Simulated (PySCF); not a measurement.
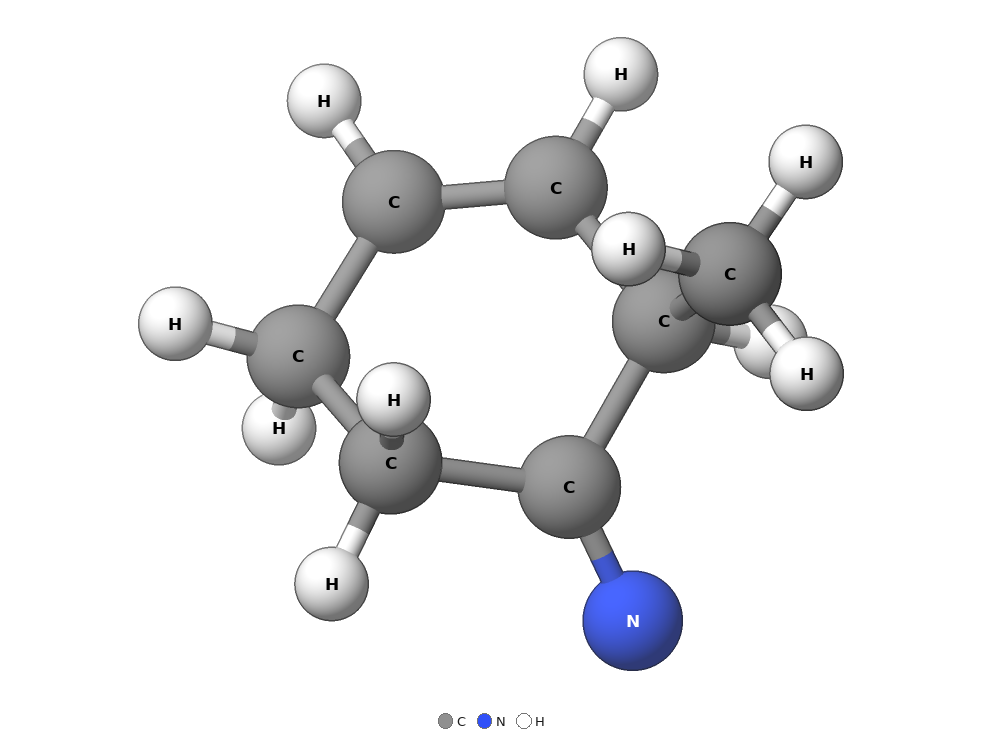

State: neutral, doublet. Computed geometry: GFN2-xTB optimisation. No frequency run is at hand to confirm it as a minimum. Method: UKS B3LYP, pcH-1 on C H N, non-relativistic (PySCF 2.14.0).

Computed properties:

The species is C7H10N (`C[C@@H]1C=CCCC1=[N]`).
- ⟨S²⟩ of the determinant: 0.758
- isotropic g value: 2.00278

Cost: the PySCF run behind this (18 atoms in its input) needed 88 s on one thread of Arm Neoverse V1, with a peak memory of 0.96 GiB. The host was shared with other jobs, which can slow a run.
